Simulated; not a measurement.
# States layer by layer in N/Mo(100)

The density of states of N/Mo(100), projected onto the atoms of each layer (PBEsol, 5 × 5 k-points in the plane). Symbols along the top name the layers, the dashed line is the Fermi level. The brightest or darkest 1 % of values share one colour.

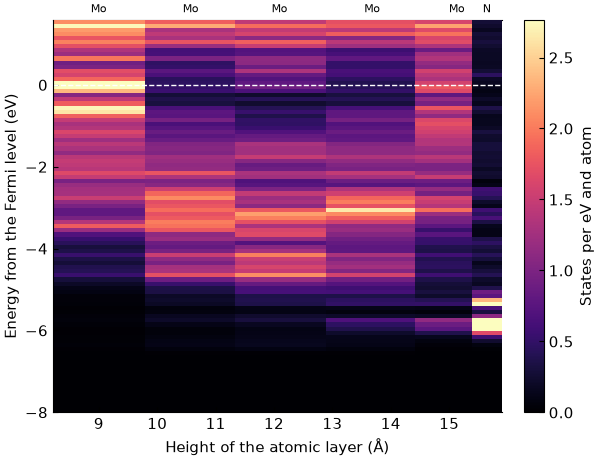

The filled N states in this window gather around −5.6 eV: 68 % of them lie within 0.75 eV of it. Within 1 eV of the Fermi level the Mo layer at 9.0 Å has the most states, 1.83 per eV and atom, and the N layer at 15.6 Å (one atom a cell, where full layers have four) the fewest, 0.21. There is one N atom to 39.7 Å² of surface. N sits on the upper face alone, in hollows; whether it would rather sit elsewhere isn't told here. The lower face is bare. Only some of the empty bands were computed, so the map stops below the last of them and may lack states near its top.

Run time: 4.8 min on 4 threads of Arm Neoverse V2, shared host (relaxation of atoms and DOS, PBEsol, Mo20N, 21 atoms, k-mesh 5×5×1, cutoff 420 eV).
